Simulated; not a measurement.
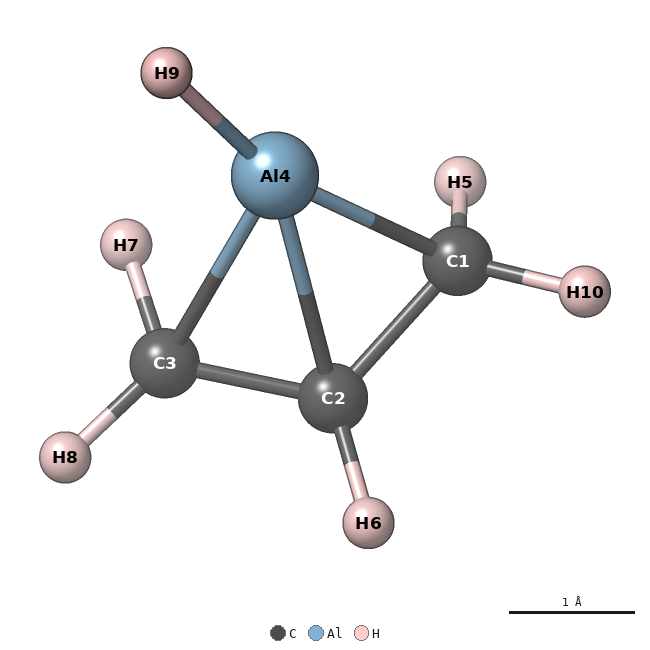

Orthographic view. Distant atoms are faded towards the background colour. State: charge +1, singlet. The geometry was computed by an optimisation with PBE-D4/def2-SVP. No frequency run is at hand to confirm it as a minimum.

Give the geometry as a Z-matrix, atoms in numerical order, with these reference atoms: 2 to 1; 3 to 2, 1; 4 to 1, 2, 3; 5 to 1, 2, 3; 6 to 2, 3, 4; 7 to 3, 2, 6; 8 to 3, 7, 2; 9 to 4, 1, 5; 10 to 1, 5, 2.

```
C  
C    1   1.484
C    2   1.387   1   120.3
Al   1   1.964   2    76.6   3    44.3
H    1   1.113   2   114.8   3   -58.2
H    2   1.108   3   118.4   4   123.6
H    3   1.122   2   119.8   6  -172.1
H    3   1.101   7   114.8   2  -165.1
H    4   1.567   1   164.5   5   -83.3
H    1   1.102   5   111.4   2   136.5
```

Cost: the calculation behind this (10 atoms in its input) took 48 s of wall time on 2 threads of Intel Xeon at 2.3 GHz. The host was shared with other jobs. The program was a development build.
